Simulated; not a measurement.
**The 1T-SnSe2 monolayer under a gate**

Aim: charge, voltage and capacitance of the 1T-SnSe2 monolayer in a field-effect set-up.

Main program and level: unnamed code; plane-wave DFT, PBE-D3(BJ), built-in PAW.

## Step 1: Set-up

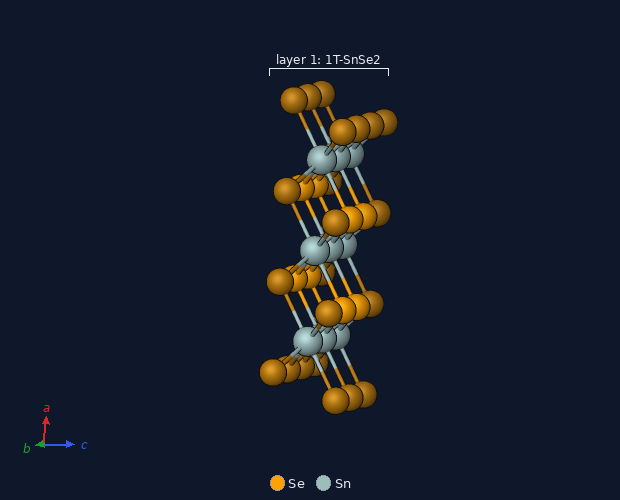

The cell as given, from the side, with the c axis across the page (selenium orange, tin teal). 2×2×1 cells are drawn. Some periodic images of atoms are drawn too.

The cell holds 3 atoms: 2 Se and 1 Sn. Its edges and angles: a = 3.870 Å, b = 3.870 Å, c = 35.210 Å, α = 90.0°, β = 90.0°, γ = 120.0°. Vacuum lies along c.

## Step 2: Relaxation

The starting cell is a guess, so the in-plane lattice and the atoms are relaxed first, with the slab cut off from its images along the normal.

File input.yaml:

```yaml
crystal:
  lattice:
    - [3.87, 0.0, 0.0]
    - [-1.935, 3.3515183126, 0.0]
    - [0.0, 0.0, 35.2104890424]
  atoms:
    - { symbol: Se, position: [0.6666666667, 0.3333333333, 0.4700303929] }
    - { symbol: Sn, position: [0.0, 0.0, 0.5] }
    - { symbol: Se, position: [0.3333333333, 0.6666666667, 0.5299696071] }
  periodic: [true, true, false]
kpoints:
  mp_grid: { grid: [12, 12, 1] }
hamiltonian:
  xc: pbe
  dispersion: d3bj
scf:
  occupations: { method: fermi_dirac, width: 0.05 }
  convergence: { dr2_threshold: 1.0e-09 }
relax:
  f_tol: 0.004
  max_steps: 90
  cell: {}
output:
  write_potential: true
  write_density: true
  volumetric_format: npy
```

On the command line:

```console
$ dft run input.yaml --threads 8 --pin off --max-ram 16384MiB --backend cpu --events-out ev --progress --plain --runs-dir out
```

Numbers of over 12 decimals in the logs are rounded to 6 here.

The program printed:

```text
Warning: relax.cell: scf.convergence.dr2_threshold = 1e-9 eV is looser than the 2.04549250463e-10 eV advised for a relaxation that steers and ends on the stress (1e-10 eV for each atom of the cell: 3, times the square of relax.cell.stress_2d_tol = 0.05 N/m over 12.1 Å (the atoms' height at the walk's start and 5 Å past either face), 4.129e-2 GPa, over a crystal's default 0.05). What an SCF threshold leaves in a stress goes as its square root, and in the free energy as the threshold itself, and one threshold admits the most on a small cell: [figures from the program's tests cut] Set scf.convergence.dr2_threshold to 2.04549250463e-10 eV or tighter. [rest of the remark cut]
Engine: dft, aarch64-unknown-linux-gnu
Pseudopotentials: kind: paw
Pseudopotential: Se, paw, valence charge 16, recommended cutoff 420 eV (normal), Se.paw
Pseudopotential: Sn, paw, valence charge 14, recommended cutoff 420 eV (normal), Sn.paw
Functional definition: PBE
  parameter kappa = 0.804
  parameter beta = 0.066725
  exchange = pbe_x(kappa = kappa, mu = beta*pi^2/3)
  correlation = pbe_c(beta = beta)
Crystal: 3 atoms, lattice volume = 456.693 Å³
Basis set: ecut = 420 eV, 8985 PW (Γ), exchange–correlation on 54×54×480 points (8 copies of the dense FFT grid, shifted against one another)
Bands: 28, of which v1, the nominal top of the filled ones, is band 23 counted from 1 (22 counted from 0)
Symmetry: 12 space group operations
Space group: P-3m1 (ITA 164), of the structure as read, at distance tolerance 7.7e-5 Å
k-points: 19 of 144
Non-local potential: Se, projectors of the file, l = 0: 2, l = 1: 2, l = 2: 3, l = 3: 1
Non-local potential: Sn, projectors of the file, l = 0: 2, l = 1: 2, l = 2: 2, l = 3: 2
PAW form: soft (Blöchl's): semilocal exchange-correlation on the pseudo side does not see the compensation charge
PAW one-centre angular grid: Se, 590 points (default); XC on 64 Gauss nodes
PAW one-centre angular grid: Sn, 590 points (default); XC on 64 Gauss nodes
Initial density: superposition of atomic densities (neutral atoms: chi_scale 0, normalization atom), corrected by the library's trained network
Initial wavefunctions: pseudopotential atomic-orbital guess
Functional: x = pbe(κ = 0.804, μ = 0.219515), c = pbe(β = 0.066725)
SCF iter   1: F=—  HF=-16961.331992 eV  |F-HF|=—  |Δ(HF+E_count)|=         —  Δρ=1.57e-3  dr2=2.12e-2  ethr=1.77e-3  ⟨swp⟩=16.6  Hψ=4083  notcnv=0
preconditioner: auto → Resta (q_TF=auto, 1.861 Å⁻¹)  ε∞=1.4  [insulator: Δε(μ)=0.684 eV  Ē_g=10.907 eV  σ=0.050 eV  W_gap=1.00  n_scr=20 (ndim 8)  ℏωp=7.0 eV  f_vac=0.827  D(μ)=0.00/eV (n_scr^D=0)  ε∞_Penn≈1.4  vacuum switching on, ρ_ref=8.6e-3 e/Å³]
SCF iter   2: F=—  HF=-16961.325278 eV  |F-HF|=—  |Δ(HF+E_count)|=   6.71e-3  Δρ=4.69e-4  dr2=9.08e-4  ethr=4.61e-5  ⟨swp⟩=4.2  Hψ=1426  notcnv=0  defer=16
SCF iter   3: F=—  HF=-16961.325563 eV  |F-HF|=—  |Δ(HF+E_count)|=   2.85e-4  Δρ=2.20e-4  dr2=1.38e-4  ethr=1.97e-6  ⟨swp⟩=3.4  Hψ=1124  notcnv=0  defer=16
SCF iter   4: F=—  HF=-16961.325730 eV  |F-HF|=—  |Δ(HF+E_count)|=   1.67e-4  Δρ=4.73e-5  dr2=9.55e-6  ethr=3.00e-7  ⟨swp⟩=3.4  Hψ=1028  notcnv=0  defer=16
SCF iter   5: F=—  HF=-16961.325734 eV  |F-HF|=—  |Δ(HF+E_count)|=   3.54e-6  Δρ=9.91e-6  dr2=3.81e-7  ethr=2.08e-8  ⟨swp⟩=3.5  Hψ=1116  notcnv=0  defer=16
SCF iter   6: F=—  HF=-16961.325759 eV  |F-HF|=—  |Δ(HF+E_count)|=   2.53e-5  Δρ=2.67e-6  dr2=2.00e-8  ethr=8.28e-10  ⟨swp⟩=3.1  Hψ=1044  notcnv=0  defer=16
SCF iter   7: F=-16961.325759 eV  HF=-16961.325759 eV  |F-HF|=5.99e-9  |Δ(HF+E_count)|=   4.30e-8  Δρ=3.66e-7  dr2=5.56e-10  ethr=2.17e-12  ⟨swp⟩=10.8  Hψ=4645  notcnv=0
SCF 1 converged in 7 iterations: F = -16961.325759 eV  dr2 = 5.56e-10
  greatest PAW one-centre occupation: 1.000 electrons in one spin orbital (limit 2), on the Se atom at site 2 (counted from 0), in its partial waves of l = 2
relax step   1: F+E_penalty+E_count = -16961.32575913 eV  Δ(F+E_penalty+E_count) = +0.000e0 eV  max|allowed force component| = 5.210e0 eV/Å  Δτ_max = 0.0000 Å  P = +17.963 N/m  Ω = 456.693 Å³  fix = [c, alpha, beta]  reactions: c +0.000 N/m  (7 SCF iters, accepted)
Crystal: 3 atoms, lattice volume = 464.542 Å³
Basis set: ecut = 420 eV, 9189 PW (Γ), exchange–correlation on 54×54×480 points (8 copies of the dense FFT grid, shifted against one another)
Initial density: handed on by an earlier stage of this run
Initial wavefunctions: those handed on with the density
iter 1 solved again at ethr=1.63e-4 eV; its pass at ethr=3.10e-3 eV (dr2=7.48e-2 eV) is discarded
SCF iter   1: F=—  HF=-16963.125517 eV  |F-HF|=—  |Δ(HF+E_count)|=         —  Δρ=3.83e-3  dr2=7.34e-2  ethr=1.63e-4  ⟨swp⟩=2.4  Hψ=4025  notcnv=0
preconditioner: auto → Resta (q_TF=auto, 1.856 Å⁻¹)  ε∞=1.4  [insulator: Δε(μ)=1.163 eV  Ē_g=10.338 eV  σ=0.050 eV  W_gap=1.00  n_scr=20 (ndim 8)  ℏωp=6.9 eV  f_vac=0.820  D(μ)=0.00/eV (n_scr^D=0)  ε∞_Penn≈1.4  vacuum switching on, ρ_ref=7.8e-3 e/Å³]
SCF iter   2: F=—  HF=-16963.107787 eV  |F-HF|=—  |Δ(HF+E_count)|=   1.77e-2  Δρ=1.76e-3  dr2=7.79e-3  ethr=1.60e-4  ⟨swp⟩=3.5  Hψ=899  notcnv=0
SCF iter   3: F=—  HF=-16963.106720 eV  |F-HF|=—  |Δ(HF+E_count)|=   1.07e-3  Δρ=7.72e-4  dr2=1.76e-3  ethr=1.69e-5  ⟨swp⟩=3.8  Hψ=1244  notcnv=0
SCF iter   4: F=—  HF=-16963.106912 eV  |F-HF|=—  |Δ(HF+E_count)|=   1.92e-4  Δρ=1.13e-4  dr2=5.16e-5  ethr=3.82e-6  ⟨swp⟩=3.2  Hψ=982  notcnv=0
SCF iter   5: F=—  HF=-16963.106948 eV  |F-HF|=—  |Δ(HF+E_count)|=   3.56e-5  Δρ=4.05e-5  dr2=6.07e-6  ethr=1.12e-7  ⟨swp⟩=3.2  Hψ=1151  notcnv=0
SCF iter   6: F=—  HF=-16963.106947 eV  |F-HF|=—  |Δ(HF+E_count)|=   4.75e-7  Δρ=7.15e-6  dr2=1.20e-7  ethr=1.32e-8  ⟨swp⟩=3.0  Hψ=1140  notcnv=0
SCF iter   7: F=—  HF=-16963.106969 eV  |F-HF|=—  |Δ(HF+E_count)|=   2.22e-5  Δρ=1.90e-6  dr2=1.85e-8  ethr=2.61e-10  ⟨swp⟩=4.6  Hψ=1484  notcnv=0
SCF iter   8: F=—  HF=-16963.106969 eV  |F-HF|=—  |Δ(HF+E_count)|=   3.64e-9  Δρ=4.76e-7  dr2=1.05e-9  ethr=4.01e-11  ⟨swp⟩=2.2  Hψ=782  notcnv=0
SCF iter   9: F=-16963.106969 eV  HF=-16963.106969 eV  |F-HF|=7.28e-12  |Δ(HF+E_count)|=  8.04e-10  Δρ=9.39e-8  dr2=3.26e-11  ethr=2.17e-12  ⟨swp⟩=12.8  Hψ=3983  notcnv=0
SCF 2 converged in 9 iterations: F = -16963.106969 eV  dr2 = 3.26e-11
relax step   2: F+E_penalty+E_count = -16963.10696928 eV  Δ(F+E_penalty+E_count) = -1.781e0 eV  max|allowed force component| = 3.093e0 eV/Å  Δτ_max = 0.1950 Å  P = +6.887 N/m  Ω = 464.542 Å³  energy of the carried Pulay correction = -5.256e-4 eV  fix = [c, alpha, beta]  reactions: c +0.000 N/m  (9 SCF iters, accepted)
Crystal: 3 atoms, lattice volume = 462.517 Å³
[...]
SCF iter   3: F=—  HF=-16963.948613 eV  |F-HF|=—  |Δ(HF+E_count)|=   9.47e-4  Δρ=4.88e-4  dr2=2.31e-3  ethr=1.84e-5  ⟨swp⟩=4.1  Hψ=1257  notcnv=0
SCF iter   4: F=—  HF=-16963.948256 eV  |F-HF|=—  |Δ(HF+E_count)|=   3.58e-4  Δρ=1.26e-4  dr2=6.40e-5  ethr=5.02e-6  ⟨swp⟩=2.9  Hψ=745  notcnv=0
SCF iter   5: F=—  HF=-16963.948256 eV  |F-HF|=—  |Δ(HF+E_count)|=   1.20e-7  Δρ=4.38e-5  dr2=9.41e-6  ethr=1.39e-7  ⟨swp⟩=3.4  Hψ=1137  notcnv=0
SCF iter   6: F=—  HF=-16963.948257 eV  |F-HF|=—  |Δ(HF+E_count)|=   1.39e-6  Δρ=9.40e-6  dr2=2.43e-7  ethr=2.05e-8  ⟨swp⟩=2.9  Hψ=1039  notcnv=0
SCF iter   7: F=—  HF=-16963.948279 eV  |F-HF|=—  |Δ(HF+E_count)|=   2.19e-5  Δρ=1.59e-6  dr2=1.80e-8  ethr=5.29e-10  ⟨swp⟩=3.3  Hψ=1187  notcnv=0
SCF iter   8: F=—  HF=-16963.948279 eV  |F-HF|=—  |Δ(HF+E_count)|=   1.40e-9  Δρ=4.20e-7  dr2=1.10e-9  ethr=3.92e-11  ⟨swp⟩=3.5  Hψ=940  notcnv=0
SCF iter   9: F=-16963.948279 eV  HF=-16963.948279 eV  |F-HF|=2.55e-11  |Δ(HF+E_count)|=  4.29e-10  Δρ=5.86e-8  dr2=1.96e-11  ethr=2.17e-12  ⟨swp⟩=10.8  Hψ=3491  notcnv=0
SCF 3 converged in 9 iterations: F = -16963.948279 eV  dr2 = 1.96e-11
relax step   3: F+E_penalty+E_count = -16963.94827909 eV  Δ(F+E_penalty+E_count) = -8.413e-1 eV  max|allowed force component| = 1.267e0 eV/Å  Δτ_max = 0.1947 Å  P = +1.131 N/m  Ω = 462.517 Å³  energy of the carried Pulay correction = -3.909e-4 eV  fix = [c, alpha, beta]  reactions: c +0.000 N/m  (9 SCF iters, accepted)
[...]
relax step   4: F+E_penalty+E_count = -16964.10408585 eV  Δ(F+E_penalty+E_count) = -1.558e-1 eV  max|allowed force component| = 4.843e-1 eV/Å  Δτ_max = 0.2000 Å  P = -1.274 N/m  Ω = 453.122 Å³  energy of the carried Pulay correction = +2.422e-4 eV  fix = [c, alpha, beta]  reactions: c -0.000 N/m  (9 SCF iters, accepted)
[...]
relax step   5: F+E_penalty+E_count = -16964.13193398 eV  Δ(F+E_penalty+E_count) = -2.785e-2 eV  max|allowed force component| = 4.293e-2 eV/Å  Δτ_max = 0.0475 Å  P = -0.533 N/m  Ω = 451.640 Å³  energy of the carried Pulay correction = +3.432e-4 eV  fix = [c, alpha, beta]  reactions: c -0.000 N/m  (7 SCF iters, accepted)
[...]
relax step   6: F+E_penalty+E_count = -16964.13417079 eV  Δ(F+E_penalty+E_count) = -2.237e-3 eV  max|allowed force component| = 1.150e-2 eV/Å  Δτ_max = 0.0016 Å  P = -0.193 N/m  Ω = 448.580 Å³  energy of the carried Pulay correction = +5.529e-4 eV  fix = [c, alpha, beta]  reactions: c -0.000 N/m  (6 SCF iters, accepted)
[...]
relax step   7: F+E_penalty+E_count = -16964.13479940 eV  Δ(F+E_penalty+E_count) = -6.286e-4 eV  max|allowed force component| = 5.982e-3 eV/Å  Δτ_max = 0.0038 Å  P = +0.001 N/m  Ω = 446.235 Å³  energy of the carried Pulay correction = +7.146e-4 eV  fix = [c, alpha, beta]  reactions: c +0.000 N/m  (6 SCF iters, accepted)
[...]
relax step   8: F+E_penalty+E_count = -16964.13480926 eV  Δ(F+E_penalty+E_count) = -9.867e-6 eV  max|allowed force component| = 1.494e-4 eV/Å  Δτ_max = 0.0007 Å  P = -0.001 N/m  Ω = 446.156 Å³  energy of the carried Pulay correction = +7.201e-4 eV  fix = [c, alpha, beta]  reactions: c -0.000 N/m  (5 SCF iters, accepted)
Initial wavefunctions: pseudopotential atomic-orbital guess (no wavefunctions were taken with the density)
iter 1 solved again at ethr=1.50e-6 eV; its pass at ethr=3.10e-3 eV (dr2=6.92e-4 eV) is discarded
SCF iter   1: F=—  HF=-16964.134447 eV  |F-HF|=—  |Δ(HF+E_count)|=         —  Δρ=8.99e-6  dr2=8.27e-8  ethr=1.50e-6  ⟨swp⟩=4.4  Hψ=5289  notcnv=0
eigensolver tolerance schedule: the retry pair's looser diagonalisation over-reported the residual by 8362.57 of it (diagonalisation noise at an unbounded share of the residual, at the tolerance the schedule requests for it); recorded, not acted on — ethr = c·dr2/N_el stays at c = 1.0e-1
SCF iter   2: F=—  HF=-16964.134438 eV  |F-HF|=—  |Δ(HF+E_count)|=   8.40e-6  Δρ=5.02e-6  dr2=5.95e-8  ethr=1.80e-10  ⟨swp⟩=5.4  Hψ=1819  notcnv=0
SCF iter   3: F=—  HF=-16964.134438 eV  |F-HF|=—  |Δ(HF+E_count)|=   2.58e-8  Δρ=2.30e-6  dr2=2.07e-8  ethr=1.29e-10  ⟨swp⟩=2.3  Hψ=792  notcnv=0
SCF iter   4: F=—  HF=-16964.134438 eV  |F-HF|=—  |Δ(HF+E_count)|=   6.60e-9  Δρ=6.99e-7  dr2=1.12e-9  ethr=4.51e-11  ⟨swp⟩=3.0  Hψ=750  notcnv=0
SCF iter   5: F=-16964.134438 eV  HF=-16964.134438 eV  |F-HF|=2.18e-11  |Δ(HF+E_count)|=  8.95e-10  Δρ=1.23e-7  dr2=4.09e-11  ethr=2.17e-12  ⟨swp⟩=16.6  Hψ=4202  notcnv=0
SCF 9 converged in 5 iterations: F = -16964.134438 eV  dr2 = 4.09e-11
relax step   9: F+E_penalty+E_count = -16964.13443849 eV  Δ(F+E_penalty+E_count) = +3.708e-4 eV  max|allowed force component| = 3.914e-4 eV/Å  Δτ_max = 0.0000 Å  P = -0.019 N/m  Ω = 446.156 Å³  fix = [c, alpha, beta]  reactions: c -0.000 N/m  stress off target by 1.92e-2 N/m on what of the cell is left free  SCF on the basis re-selected at this cell (its energy is not comparable with the rows above)  (5 SCF iters)
basis re-selected at this cell: Δ(F+E_penalty+E_count) = +3.708e-4 eV, ΔP = -0.019 N/m vs the last step (what re-selecting the basis moved, of the pressure what is left beyond the Pulay correction that the steps carried, after the strain that the cell walked since its last selection, with what the two solves' SCF thresholds leave and, on support functions, any second-order correction that the steps lacked; it is no m [...]
SCF converged after 5 iterations
Free energy (F): -16964.134438 eV
Harris-Foulkes:  -16964.134438 eV  (|F-HF|=2.18e-11)
Internal energy: -16964.134403 eV  (E = F + TS)
E sigma→0 (E₀):  -16964.134421 eV
Entropy (-TS):   -0.000035 eV (-0.012 meV/atom)
Fermi energy:    -5.550778 eV
--- Per-component energies (eV) ---
  E_band       = -1498.945678
  E_kinetic    = 423.823785
  E_local      = -114115.270973  (includes V_loc(G=0)·N_el)
  E_nonlocal   = -1222.406390
  E_hartree    = 56815.202962
  E_xc         = -589.167801
  E_vxc        = -290.403607  (∫ρ·V_xc dr)
  E_paw        = -7963.857360  (= ΣΔE_a)
  E_vpaw       = 74.906781  (= ΣTr[D̂ρ^β])
  E_aug_tail   = -0.001214  (compensation charges beyond the density's cutoff)
  E_ewald      = 49688.299526
  E_disp       = -0.756938  (pairwise vdW)
  E_smearing   = -0.000035  (= −TS)
  E_closure    = 0.000000  (closes the sum)
  Σ components = -16964.134438   (vs F -16964.134438, Δ=0.00e0)
--- Forces (eV/Å), atoms counted from 1 ---
  atom   1  Se     0.00000000    -0.00000000    -0.00039138
  atom   2  Sn    -0.00000000     0.00000000     0.00000000
  atom   3  Se    -0.00000000     0.00000000     0.00039138
  max |Σ_I F_I| component: 5.27e-31 eV/Å
--- 2D stress c σ (N/m, compression-positive) ---
       -0.019164       0.000000       0.000000
        0.000000      -0.019164       0.000000
        0.000000       0.000000      -0.000000
  P = ½ c Tr σ = -0.0192 N/m
--- Band table (eV; the first three rows and the last of 19) ---
  k-point 0: bands = [... 19 lower, -6.4231, -6.4231, -6.0366, -6.0366, -4.3683, -2.8431, -1.3368, -1.3368, ... 1 higher]
  k-point 1: bands = [... 19 lower, -7.0457, -6.6554, -6.4054, -5.9738, -3.9856, -2.4008, -1.5090, -1.1755, ... 1 higher]
  k-point 2: bands = [... 19 lower, -7.2304, -7.0808, -6.9459, -5.9774, -3.7241, -2.1026, -1.0258, -0.8002, ... 1 higher]
  k-point 18: bands = [... 19 lower, -9.6070, -9.2415, -6.8508, -6.8508, -4.1804, -0.7583, -0.7583, 0.6143, ... 1 higher]
  the weakly bound empty levels are not read free of the cell's end (no_gap_told)
--- Relaxed structure (8 steps of the walk, 8 accepted, 1 SCFs on fresh bases) ---
  F+E_penalty+E_count = -16964.13443849 eV   max|allowed force component| = 3.914e-4 eV/Å   (the final SCF, on the basis selected at the relaxed cell)
  cell:  # Å, volume = 446.1556 Å³
    - [3.825091, 0, 0]
    - [-1.912546, 3.312626, 0]
    - [0, 0, 35.2104890424]
  atoms:
    - { symbol: Se, position: [0.666667, 0.333333, 0.454550] }
    - { symbol: Sn, position: [0, 0, 0.5] }
    - { symbol: Se, position: [0.333333, 0.666667, 0.545450] }
```

Wall time 15 s (8 threads of Arm Neoverse V2, shared host); peak memory 1.2 GiB; 1.7 min of CPU time.

Relaxation path:

```
step  energy less that of the first step (eV)  largest force component (eV/Å)  volume (Å³)
   1                                   0.0000                          5.2102       456.69
   2                                  -1.7812                          3.0933       464.54
   3                                  -2.6225                          1.2672       462.52
   4                                  -2.7783                          0.4843       453.12
   5                                  -2.8062                          0.0429       451.64
   6                                  -2.8084                          0.0115       448.58
   7                                  -2.8090                          0.0060       446.24
   8                                  -2.8090                          0.0001       446.16
  9*                                  -2.8087                          0.0004       446.16
```

Relaxation steps marked * repeat the geometry before them on a plane-wave basis chosen anew for their cell, so energy and pressure can jump there.

The run keeps the 12 symmetry operations that it works with, so distortions that break them were not tested.

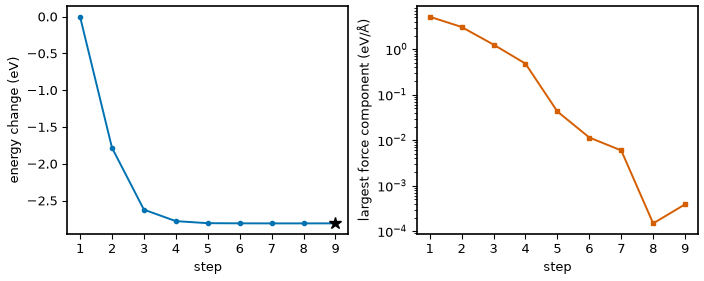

Energy and largest force along the relaxation. Stars mark steps on a basis chosen anew.

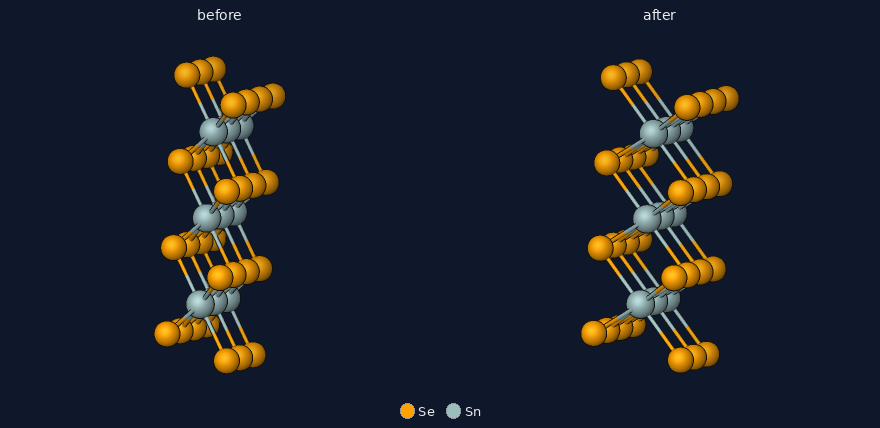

Before and after, at one scale.

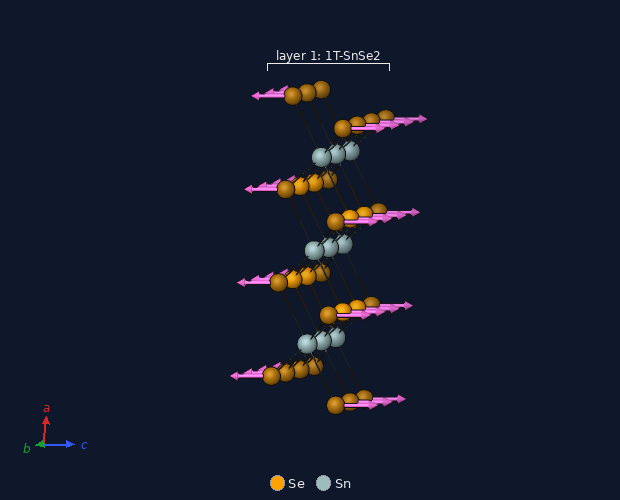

Displacements in the relaxation, exaggerated, measured against the changing cell; the longest in the cell stands for 0.55 Å. 2×2×1 cells are drawn. Some periodic images of atoms are drawn too.

```csv
cell as run,before,after,change
a (Å),3.870,3.825,-1.2 %
b (Å),3.870,3.825,-1.2 %
```

The atoms that moved most (Å, along periodic axes as changes of fractional coordinates times the final cell, across vacuum about the mean position):

```
atom     dx     dy      dz  length
 Se1  0.000  0.000  -0.545   0.545
 Se3  0.000  0.000   0.545   0.545
```

The relaxed structure:

```cif
data_structure
_symmetry_space_group_name_H-M 'P 1'
_symmetry_Int_Tables_number 1
_cell_length_a 3.8251
_cell_length_b 3.8251
_cell_length_c 35.2105
_cell_angle_alpha 90.000
_cell_angle_beta 90.000
_cell_angle_gamma 120.000
_cell_volume 446.16
loop_
_atom_site_label
_atom_site_type_symbol
_atom_site_fract_x
_atom_site_fract_y
_atom_site_fract_z
_atom_site_occupancy
Se1 Se 0.66667 0.33333 0.45455 1
Sn2 Sn 0.00000 0.00000 0.50000 1
Se3 Se 0.33333 0.66667 0.54545 1
```

The lattice constant a goes from 3.870 to 3.825 Å.

(Part 1 of 3 ends here.)

[Logs are printed without paths, hosts, clocks, repeated set-up lines and the standing remarks that a program may print on its own settings, such as how far it seeks lower states.]

[Hosts, paths, dates, database ids (printed as entryN), source tags and the programs' standing remarks are cut or masked in the printed files.]

[Maps of the electrostatic potential energy from the program leave out the sawtooth potential of an applied field or a dipole correction, so their vacuum need not be flat; planar profiles and work functions include it.]
